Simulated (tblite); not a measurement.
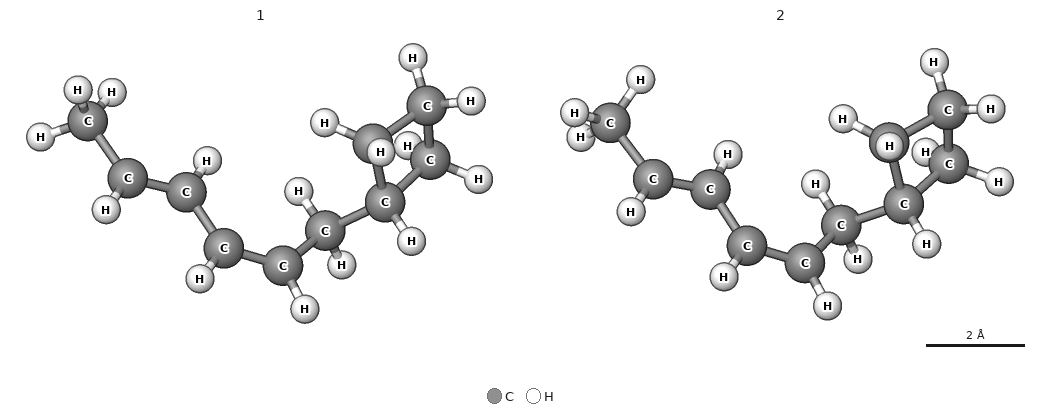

Two geometries of C₁₀H₁₆, drawn at one scale. One is the start of a relaxation, the other its converged end. Style: ball-and-stick. Shown face on.

The calculation used GFN2-xTB geometry optimisation, gas phase (tblite). 

Q: Which geometry has the lower energy?

A: Structure 1 is the relaxed one. After 116 geometry steps the energy has fallen by 0.731 eV. The largest moves after the best rigid fit, 0.67 Å, are those of H atoms. Largest moves by element: H 0.67 Å, C 0.14 Å. Among the contacts that change: C–H 1.132 → 1.095 Å, C–C 1.502 → 1.536 Å, C–C 1.307 → 1.333 Å, C–C 1.475 → 1.494 Å. Among the angles between lasting bonds that change: C–C–C 108.1° → 116.3°, H–C–H 116.3° → 108.7°, C–C–H 108.6° → 115.9°. Groups turn about C–C by about 35°. Cost: 1.1 s on 1 thread of Arm Neoverse V1 (shared host).
